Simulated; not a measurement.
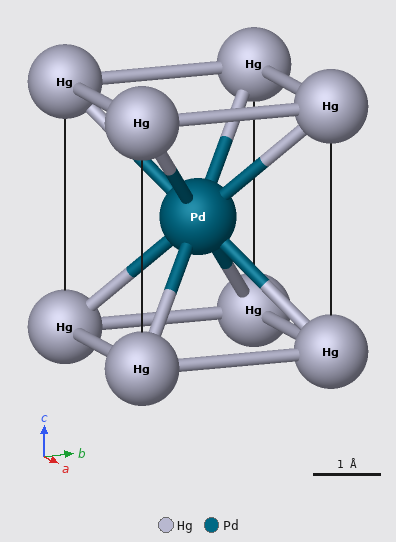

*The starting structure (ball-and-stick view of the cell of the calculation, seen slightly off an axis).*

Near neighbours in the crystal (not all of them lie inside the picture): Hg has 4 Hg at 3.08 Å and 8 Pd at 2.89 Å; Pd has 8 Hg at 2.89 Å and 4 Pd at 3.08 Å.

**Geometry relaxation, with input and output: HgPd**

The run: geometry relaxation of HgPd (2 atoms in the cell). Method and program: DFT, PBE, all-electron LAPW, no spin polarisation.

### Input
```yaml
crystal:
  lattice:
    - [3.0798195788, 0.0, 0.0]
    - [0.0, 3.0798195788, 0.0]
    - [0.0, 0.0, 3.7973284856]
  atoms:
    - { symbol: Hg, position: [0.0, 0.0, 0.0] }
    - { symbol: Pd, position: [0.5, 0.5, 0.5] }
kpoints:
  mp_grid: { grid: [14, 14, 11] }
scf:
  occupations: { method: cold, width: 0.15 }
hamiltonian:
  xc: pbe
  pseudopotentials: { kind: all_electron, lapw: { basis_error: 0.0005 } }
output:
  forces: true
  stress: true
  eigenvalues: true
relax:
  f_tol: 0.005
  max_steps: 12
  cell: {}
accuracy: high
```

Hardware: 2 threads of AMD EPYC (Zen 5), 64 GiB of memory available, shared host.

Command:
```bash
dft run input.yaml --threads 2 --pin off --max-ram 5120MiB --backend cpu --events-out ev --progress --plain --runs-dir out
```

### The program's output
```
The last accepted step is kept in [file] (removed where the run ends without a failure and the disk answers)
LAPW: plane waves up to 8.573 Å⁻¹, error target 5.0e-4 eV per atom; small_component_spin mean_spin; Pd in spheres of 1.389 Å, 28 of its electrons in bands, Dirac shells []; Hg in spheres of 1.413 Å, 44 of its electrons in bands, Dirac shells [] (how accurate: hamiltonian.pseudopotentials.lapw.basis_error, Limitations)
Engine: dft, x86_64-unknown-linux-gnu
Pseudopotentials: kind: all_electron
Pseudopotential: Hg, LAPW, valence charge 44, lapw/all_electron/scalar/gaussian/Hg, Koelling and Harmon's equation, gaussian nucleus
Pseudopotential: Pd, LAPW, valence charge 28, lapw/all_electron/scalar/gaussian/Pd, Koelling and Harmon's equation, gaussian nucleus
Functional definition: PBE
  parameter kappa = 0.804
  parameter beta = 0.06672455060314922
  exchange = pbe_x(kappa = kappa, mu = beta*pi^2/3)
  correlation = pbe_c(beta = beta)
Crystal: 2 atoms, lattice volume = 36.019 Å³
Basis set: ecut = 279.9929874174095 eV, 371 PW (Γ), exchange–correlation at level 2
Bands: 44, of which v1, the nominal top of the filled ones, is band 36 counted from 1 (35 counted from 0)
Symmetry: 16 space group operations
Space group: P4/mmm (ITA 123), of the structure as read, at distance tolerance 3.3e-5 Å
k-points: 216 of 2156
Non-local potential: Hg, projectors of the file, none
Non-local potential: Pd, projectors of the file, none
Initial density: superposition of atomic densities (chi_scale 0.1, normalization cell, long waves kept (reshape's long-wave potential 0.00 eV rms))
Initial wavefunctions: plane waves of lowest kinetic energy (no species holds an atomic orbital)
Functional: x = pbe(κ = 0.804, μ = 0.2195149727645171), c = pbe(β = 0.06672455060314922)
iter 1 solved again at ethr=1.04e-3 eV; its pass at ethr=1.00e-1 eV (dr2=7.49e-1 eV) is discarded
SCF iter   1: F=—  HF=-671137.825663 eV  |F-HF|=—  |Δ(HF+E_count)|=         —  Δρ=4.34e-2  dr2=7.50e-1  ethr=1.04e-3  ⟨swp⟩=2.1  Hψ=56360  notcnv=0
preconditioner: auto → LDOS  [metal: Δε(μ)=0.013 eV  Ē_g=14.576 eV  σ=0.150 eV  W_gap=0.06  n_scr=18 (ndim 8)  ℏωp=29.0 eV  f_vac=0.040  D(μ)=0.68/eV (n_scr^D=2)  β→1.0]
SCF iter   2: F=—  HF=-671138.357922 eV  |F-HF|=—  |Δ(HF+E_count)|=   5.32e-1  S|Δr|=    0.00e0  Δρ=2.52e-2  dr2=3.22e-1  ethr=1.04e-3  ⟨swp⟩=2.1  Hψ=26797  notcnv=0  defer=1
preconditioner: auto → Kerker (q_TF=auto, 3.062 Å⁻¹)  [metal: Δε(μ)=0.034 eV  Ē_g=15.659 eV  σ=0.150 eV  W_gap=0.15  n_scr=18 (ndim 8)  ℏωp=29.0 eV  f_vac=0.001  D(μ)=0.49/eV (n_scr^D=0)  β→0.5]
iter 3 solved again at ethr=1.45e-5 eV; its pass at ethr=4.48e-4 eV (dr2=1.04e-2 eV) is discarded
SCF iter   3: F=—  HF=-671136.888316 eV  |F-HF|=—  |Δ(HF+E_count)|=    1.47e0  S|Δr|=    0.00e0  Δρ=5.84e-3  dr2=1.04e-2  ethr=1.45e-5  ⟨swp⟩=2.0  Hψ=48067  notcnv=0
SCF iter   4: F=—  HF=-671136.886878 eV  |F-HF|=—  |Δ(HF+E_count)|=   1.44e-3  S|Δr|=    0.00e0  Δρ=5.53e-3  dr2=1.25e-2  ethr=1.45e-5  ⟨swp⟩=2.3  Hψ=27268  notcnv=0
SCF iter   5: F=—  HF=-671136.884674 eV  |F-HF|=—  |Δ(HF+E_count)|=   2.20e-3  S|Δr|=    0.00e0  Δρ=2.91e-3  dr2=3.51e-3  ethr=1.45e-5  ⟨swp⟩=2.0  Hψ=25618  notcnv=0
SCF iter   6: F=—  HF=-671136.885831 eV  |F-HF|=—  |Δ(HF+E_count)|=   1.16e-3  S|Δr|=    0.00e0  Δρ=8.01e-4  dr2=2.86e-4  ethr=4.88e-6  ⟨swp⟩=2.0  Hψ=27170  notcnv=0
SCF iter   7: F=—  HF=-671136.885841 eV  |F-HF|=—  |Δ(HF+E_count)|=   9.99e-6  S|Δr|=    0.00e0  Δρ=2.81e-4  dr2=1.52e-5  ethr=3.97e-7  ⟨swp⟩=2.1  Hψ=27230  notcnv=0
SCF iter   8: F=—  HF=-671136.885837 eV  |F-HF|=—  |Δ(HF+E_count)|=   3.58e-6  S|Δr|=    0.00e0  Δρ=6.21e-5  dr2=1.63e-6  ethr=2.11e-8  ⟨swp⟩=2.1  Hψ=27236  notcnv=0
SCF iter   9: F=—  HF=-671136.885838 eV  |F-HF|=—  |Δ(HF+E_count)|=   3.40e-7  S|Δr|=    0.00e0  Δρ=3.47e-5  dr2=9.80e-7  ethr=2.26e-9  ⟨swp⟩=2.0  Hψ=27205  notcnv=0
SCF iter  10: F=—  HF=-671136.885837 eV  |F-HF|=—  |Δ(HF+E_count)|=   3.83e-7  S|Δr|=    0.00e0  Δρ=1.64e-5  dr2=2.07e-7  ethr=1.36e-9  ⟨swp⟩=2.0  Hψ=27200  notcnv=0
SCF iter  11: F=-671136.885837 eV  HF=-671136.885837 eV  |F-HF|=1.23e-8  |Δ(HF+E_count)|=   5.51e-8  S|Δr|=    0.00e0  Δρ=5.23e-6  dr2=1.82e-8  ethr=2.87e-10  ⟨swp⟩=2.0  Hψ=27200  notcnv=0
SCF 1 converged in 11 iterations: F = -671136.885837 eV  dr2 = 1.82e-8
relax step   1: F+E_penalty+E_count = -671136.88583711 eV  Δ(F+E_penalty+E_count) = +0.000e0 eV  max|allowed force component| = 3.944e-31 eV/Å  Δτ_max = 0.0000 Å  P = -0.089 GPa  Ω = 36.019 Å³  (11 SCF iters, accepted)
Crystal: 2 atoms, lattice volume = 35.948 Å³
Basis set: ecut = 280.3602640058552 eV, 371 PW (Γ), exchange–correlation at level 2
Initial density: handed on by an earlier stage of this run
Initial wavefunctions: those handed on with the density
iter 1 solved again at ethr=3.75e-9 eV; its pass at ethr=1.00e-1 eV (dr2=2.70e-6 eV) is discarded
SCF iter   1: F=—  HF=-671136.885838 eV  |F-HF|=—  |Δ(HF+E_count)|=         —  Δρ=3.54e-5  dr2=1.08e-6  ethr=3.75e-9  ⟨swp⟩=5.1  Hψ=53620  notcnv=0
preconditioner: auto → Kerker (q_TF=auto, 3.063 Å⁻¹)  [metal: Δε(μ)=0.042 eV  Ē_g=15.001 eV  σ=0.150 eV  W_gap=0.20  n_scr=18 (ndim 8)  ℏωp=29.0 eV  f_vac=0.001  D(μ)=0.54/eV (n_scr^D=2)]
SCF iter   2: F=—  HF=-671136.885838 eV  |F-HF|=—  |Δ(HF+E_count)|=   1.20e-7  S|Δr|=    0.00e0  Δρ=4.01e-5  dr2=8.97e-7  ethr=1.49e-9  ⟨swp⟩=2.0  Hψ=27196  notcnv=0
SCF iter   3: F=—  HF=-671136.885838 eV  |F-HF|=—  |Δ(HF+E_count)|=   4.20e-7  S|Δr|=    0.00e0  Δρ=2.53e-5  dr2=4.90e-7  ethr=1.25e-9  ⟨swp⟩=2.0  Hψ=27196  notcnv=0
SCF iter   4: F=—  HF=-671136.885837 eV  |F-HF|=—  |Δ(HF+E_count)|=   1.14e-7  S|Δr|=    0.00e0  Δρ=1.22e-5  dr2=1.31e-7  ethr=6.80e-10  ⟨swp⟩=2.0  Hψ=27196  notcnv=0
SCF iter   5: F=-671136.885837 eV  HF=-671136.885837 eV  |F-HF|=4.18e-8  |Δ(HF+E_count)|=   2.21e-8  S|Δr|=    0.00e0  Δρ=5.56e-6  dr2=2.92e-8  ethr=1.82e-10  ⟨swp⟩=2.0  Hψ=27196  notcnv=0
SCF 2 converged in 5 iterations: F = -671136.885837 eV  dr2 = 2.92e-8
relax step   2: F+E_penalty+E_count = -671136.88583742 eV  Δ(F+E_penalty+E_count) = -3.109e-7 eV  max|allowed force component| = 3.944e-31 eV/Å  Δτ_max = 0.0000 Å  P = +0.136 GPa  Ω = 35.948 Å³  (5 SCF iters, accepted)
Crystal: 2 atoms, lattice volume = 35.987 Å³
Basis set: ecut = 280.1594989034021 eV, 371 PW (Γ), exchange–correlation at level 2
iter 1 solved again at ethr=1.44e-10 eV; its pass at ethr=1.00e-1 eV (dr2=1.03e-7 eV) is discarded
SCF iter   1: F=—  HF=-671136.885855 eV  |F-HF|=—  |Δ(HF+E_count)|=         —  Δρ=5.66e-6  dr2=1.99e-8  ethr=1.44e-10  ⟨swp⟩=5.7  Hψ=53423  notcnv=0
preconditioner: auto → Kerker (q_TF=auto, 3.063 Å⁻¹)  [metal: Δε(μ)=0.042 eV  Ē_g=14.990 eV  σ=0.150 eV  W_gap=0.20  n_scr=18 (ndim 8)  ℏωp=29.0 eV  f_vac=0.002  D(μ)=0.54/eV (n_scr^D=2)]
SCF iter   2: F=—  HF=-671136.885855 eV  |F-HF|=—  |Δ(HF+E_count)|=   2.57e-7  S|Δr|=    0.00e0  Δρ=1.47e-5  dr2=1.36e-7  ethr=2.76e-11  ⟨swp⟩=3.0  Hψ=27840  notcnv=0
SCF iter   3: F=-671136.885855 eV  HF=-671136.885855 eV  |F-HF|=9.78e-9  |Δ(HF+E_count)|=   5.93e-8  S|Δr|=    0.00e0  Δρ=5.26e-6  dr2=1.84e-8  ethr=2.76e-11  ⟨swp⟩=2.0  Hψ=27197  notcnv=0
SCF 3 converged in 3 iterations: F = -671136.885855 eV  dr2 = 1.84e-8
relax step   3: F+E_penalty+E_count = -671136.88585482 eV  Δ(F+E_penalty+E_count) = -1.740e-5 eV  max|allowed force component| = 3.155e-30 eV/Å  Δτ_max = 0.0000 Å  P = +0.012 GPa  Ω = 35.987 Å³  (3 SCF iters, accepted)
iter 1 solved again at ethr=2.05e-11 eV; its pass at ethr=1.00e-1 eV (dr2=1.47e-8 eV) is discarded
SCF iter   1: F=—  HF=-671136.885854 eV  |F-HF|=—  |Δ(HF+E_count)|=         —  Δρ=5.07e-6  dr2=1.55e-8  ethr=2.05e-11  ⟨swp⟩=7.3  Hψ=60400  notcnv=0  reapply=20
preconditioner: auto → Kerker (q_TF=auto, 3.063 Å⁻¹)  [metal: Δε(μ)=0.042 eV  Ē_g=14.991 eV  σ=0.150 eV  W_gap=0.20  n_scr=18 (ndim 8)  ℏωp=29.0 eV  f_vac=0.002  D(μ)=0.54/eV (n_scr^D=2)]
SCF iter   2: F=-671136.885855 eV  HF=-671136.885855 eV  |F-HF|=2.19e-8  |Δ(HF+E_count)|=   2.97e-7  S|Δr|=    0.00e0  Δρ=5.51e-6  dr2=2.12e-8  ethr=2.05e-11  ⟨swp⟩=2.0  Hψ=27197  notcnv=0
SCF 4 converged in 2 iterations: F = -671136.885855 eV  dr2 = 2.12e-8
relax step   4: F+E_penalty+E_count = -671136.88585458 eV  Δ(F+E_penalty+E_count) = +2.346e-7 eV  max|allowed force component| = 3.155e-30 eV/Å  Δτ_max = 0.0000 Å  P = +0.012 GPa  Ω = 35.987 Å³  stress off target by 3.04e-2 GPa  SCF on the basis re-selected at this cell (its energy is not comparable with the rows above)  (2 SCF iters)
```

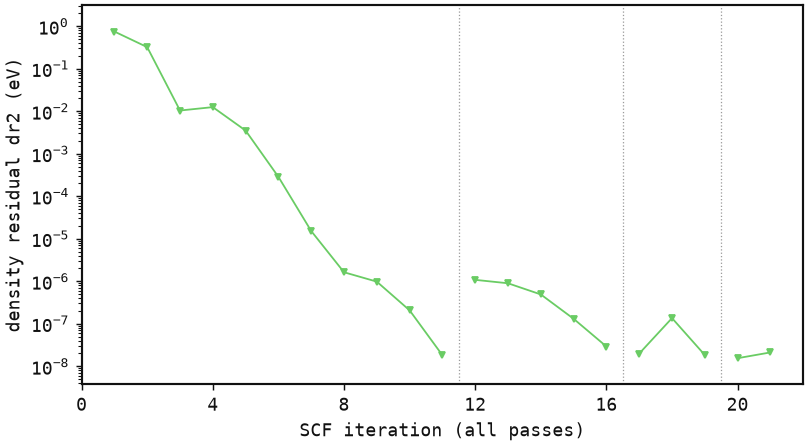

*Convergence of the self-consistent field: density residual dr2 against the SCF iteration. The dotted lines part the SCF passes of the relaxation: geometry steps, rejected trials and re-solves on a re-selected basis.*

The passes take 11, 5, 3 and 2 iterations.

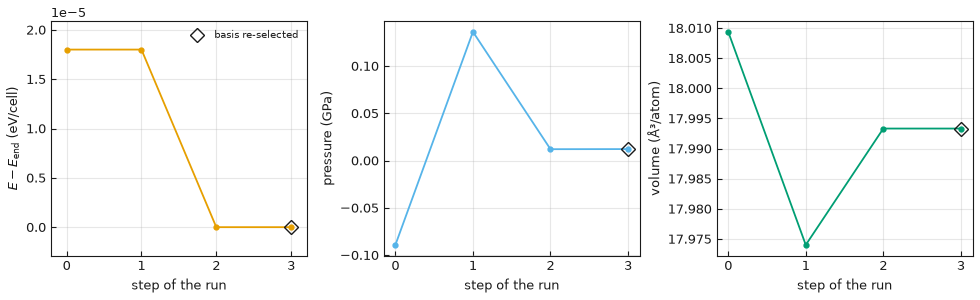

*Progress of the relaxation, step by step (the first geometry is step 0 here and step 1 in the log).*

No atom moves by more than 0.005 Å relative to the cell. The volume changes by −0.1 %, with a = b 3.080 → 3.078 Å (−0.1 %), c 3.797 → 3.799 Å (+0.1 %). The space group stays P4/mmm (No. 123). After 2 geometry steps the energy has fallen by next to nothing (0.0 meV per cell of the calculation). All forces vanish by symmetry, so only the cell relaxes. The pressure goes from −0.09 to 0.01 GPa. A last SCF at the same geometry on a re-selected plane-wave basis shifts the energy by next to nothing (0.0 meV per cell of the calculation). (Atoms are counted from 1 in the order of the input.)

```
basis re-selected at this cell: Δ(F+E_penalty+E_count) = +2.346e-7 eV, ΔP = +0.000 GPa vs the last step (what re-selecting the basis moved, after the strain that the cell walked since its last selection, with what the two solves' SCF thresholds leave and, on support functions, any second-order correction that the steps lacked; it is no measure of the basis error at this ecutwfc). This SCF's stress stands 3.04e-2 GPa from its target on what of the cell is left free (relax.cell.stress_tol is 5.00e-2 GPa) and its largest allowed force component is 3.16e-30 eV/Å (relax.f_tol is 5.00e-3 eV/Å): within both
SCF converged after 2 iterations
Stability not checked: this state was not tested for a lower state beside it, because cold or Methfessel-Paxton smearing, or corrected tetrahedra, fill the levels in a way that the test cannot read (fill_not_monotonic; see scf.lower_state_search)
Free energy (F): -671136.885855 eV
Harris-Foulkes:  -671136.885855 eV  (|F-HF|=2.19e-8)
Internal energy: -671136.887453 eV  (E = F + TS)
E sigma→0 (E₀):  -671136.886387 eV
Entropy (-TS):   0.001598 eV (0.799 meV/atom)
Fermi energy:    20.968634 eV
--- Per-component energies (eV) ---
  E_band       = -7668.157498
  E_kinetic    = 754025.214128
  E_xc         = -14059.491624
  E_electrostatic = -1411102.609957  (all electrons and nuclei)
  E_smearing   = 0.001598  (= −TS)
  E_closure    = 0.000000  (closes the sum)
  E_atoms      = -671132.634495  (free atoms, spherical and without spin; not in F)
  Σ components = -671136.885855   (vs F -671136.885855, Δ=0.00e0)
  Basis errors (estimates in eV, not in F): energy 1.4e-4 per atom: plane waves 1.3e-4 (6.6e-5 summed), levels above the bands 0.0e0, relativity 2.5e-8, radial functions 2.0e-5, core shells 4.0e-8; eigenvalues (radial functions only) 1.0e-5; not estimated: angular momenta, meshes, grids; target (lapw.basis_error) 5.0e-4; muffin-tin radii Pd 1.389 Å, Hg 1.413 Å
--- Forces (eV/Å), atoms counted from 1 ---
  atom   1  Hg    -0.00000000    -0.00000000     0.00000000
  atom   2  Pd    -0.00000000    -0.00000000     0.00000000
  max |Σ_I F_I| component: 1.74e-29 eV/Å
--- Stress (GPa, compression-positive) ---
        0.003050       0.000000       0.000000
        0.000000       0.003050       0.000000
        0.000000       0.000000       0.030397
  P = ⅓ Tr σ = 0.0122 GPa (0.122 kbar)
--- Band table (eV; the first three rows and the last of 216) ---
  k-point 0: bands = ["-324.3098", "-324.3056", "-324.3039", "-324.3039", "-324.2913", "-303.2393", "-303.2393", "-303.2372", "-303.2219", "-303.2084", "-94.0428", "-72.0066", "-72.0057", "-72.0057", "-72.0037", "-71.9956", "-71.9956", "-71.9910", "-63.0241", "-42.4776", "-42.4776", "-42.4688", "-28.8039", "-28.7374", "-28.7374", "11.8130", "12.7767", "13.0933", "14.2103", "14.2103", "14.6376", "17.8814", "18.4170", "19.5701", "19.5701", "19.7260", "23.5789", "28.7603", "29.0524", "29.0524", "35.4143", "35.8910", "36.7839", "38.5600"]
  k-point 1: bands = ["-324.3098", "-324.3056", "-324.3039", "-324.3039", "-324.2913", "-303.2393", "-303.2393", "-303.2372", "-303.2219", "-303.2084", "-94.0428", "-72.0066", "-72.0057", "-72.0057", "-72.0037", "-71.9956", "-71.9956", "-71.9910", "-63.0241", "-42.4776", "-42.4776", "-42.4689", "-28.8043", "-28.7374", "-28.7374", "11.8952", "12.7901", "13.1489", "14.2172", "14.2172", "14.6430", "17.8535", "18.3797", "19.5056", "19.5056", "19.7151", "22.8973", "29.2611", "29.2611", "29.6157", "35.3600", "35.9078", "36.7670", "38.5150"]
  k-point 2: bands = ["-324.3098", "-324.3056", "-324.3039", "-324.3039", "-324.2913", "-303.2393", "-303.2393", "-303.2372", "-303.2219", "-303.2084", "-94.0428", "-72.0066", "-72.0057", "-72.0057", "-72.0037", "-71.9956", "-71.9956", "-71.9910", "-63.0241", "-42.4776", "-42.4776", "-42.4692", "-28.8055", "-28.7374", "-28.7374", "12.1188", "12.8264", "13.3286", "14.2359", "14.2359", "14.6575", "17.7784", "18.2437", "19.3386", "19.3386", "19.6856", "21.5685", "29.8583", "29.8583", "31.4895", "35.2216", "35.9563", "36.7180", "38.2685"]
  k-point 215: bands = ["-324.3098", "-324.3056", "-324.3039", "-324.3039", "-324.2913", "-303.2393", "-303.2393", "-303.2372", "-303.2219", "-303.2084", "-94.0411", "-72.0066", "-72.0057", "-72.0057", "-72.0037", "-71.9956", "-71.9956", "-71.9910", "-63.0165", "-42.5093", "-42.5093", "-42.4648", "-28.7977", "-28.7950", "-28.7950", "13.0479", "13.4733", "13.4733", "14.6746", "15.2975", "17.0471", "17.3196", "17.3196", "19.4306", "20.2427", "22.4465", "25.9245", "25.9245", "27.5355", "27.5355", "27.6121", "28.3897", "28.3957", "43.2853"]
--- Relaxed structure (3 steps of the walk, 3 accepted, 1 SCFs on fresh bases) ---
  F+E_penalty+E_count = -671136.88585458 eV   max|allowed force component| = 3.155e-30 eV/Å   (the final SCF, on the basis selected at the relaxed cell)
  cell:  # Å, volume = 35.9867 Å³
    - [3.0776701175124415, 0.0, 0.0]
    - [0.0, 3.0776701175124415, 0.0]
    - [0.0, 0.0, 3.79924487369221]
  atoms:
    - { symbol: Hg, position: [-6.106821887431727e-38, 2.442728754972691e-37, 0.0] }
    - { symbol: Pd, position: [0.5, 0.5, 0.5] }
```

### Trajectory as extended XYZ (Å, eV, eV/Å), 4 frames, from step=1 to step=4
```
2
Lattice="3.0798 0.0000 0.0000 0.0000 3.0798 0.0000 0.0000 0.0000 3.7973" Properties=species:S:1:pos:R:3:forces:R:3 step=1 energy=-671136.88584 pressure_GPa=-0.09
Hg    0.0000    0.0000    0.0000    0.0000   0.0000   0.0000
Pd    1.5399    1.5399    1.8987    0.0000   0.0000   0.0000
2
Lattice="3.0764 0.0000 0.0000 0.0000 3.0764 0.0000 0.0000 0.0000 3.7983" Properties=species:S:1:pos:R:3:forces:R:3 step=2 energy=-671136.88584 pressure_GPa=0.14
Hg    0.0000    0.0000    0.0000    0.0000   0.0000   0.0000
Pd    1.5382    1.5382    1.8991    0.0000   0.0000   0.0000
2
Lattice="3.0777 0.0000 0.0000 0.0000 3.0777 0.0000 0.0000 0.0000 3.7992" Properties=species:S:1:pos:R:3:forces:R:3 step=3 energy=-671136.88586 pressure_GPa=0.01
Hg    0.0000    0.0000    0.0000    0.0000   0.0000   0.0000
Pd    1.5388    1.5388    1.8996    0.0000   0.0000   0.0000
2
Lattice="3.0777 0.0000 0.0000 0.0000 3.0777 0.0000 0.0000 0.0000 3.7992" Properties=species:S:1:pos:R:3:forces:R:3 step=4 energy=-671136.88586 pressure_GPa=0.01
Hg    0.0000    0.0000    0.0000    0.0000   0.0000   0.0000
Pd    1.5388    1.5388    1.8996    0.0000   0.0000   0.0000
```

### Results in brief

```tsv
quantity	value
outcome	converged
space group (tolerance 0.01 Å)	P4/mmm (123)
electrons in bands (core shells apart)	72
free energy	−671136.8859 eV
Fermi energy	20.969 eV
pressure	0.01 GPa
final volume	35.99 Å³
largest force (length of the vector) at the end	under 0.001 eV/Å
final cell	a = 3.078 Å, b = 3.078 Å, c = 3.799 Å, α = 90.00°, β = 90.00°, γ = 90.00°
wall time	51 s (CPU time 1.7 min)
peak memory	1.1 GiB
```

### Remarks

Settings chosen away from the usual ones: scf.occupations.method = "cold", scf.occupations.width = 0.15, accuracy = "high". Spin–orbit coupling is left out, which matters for Hg.
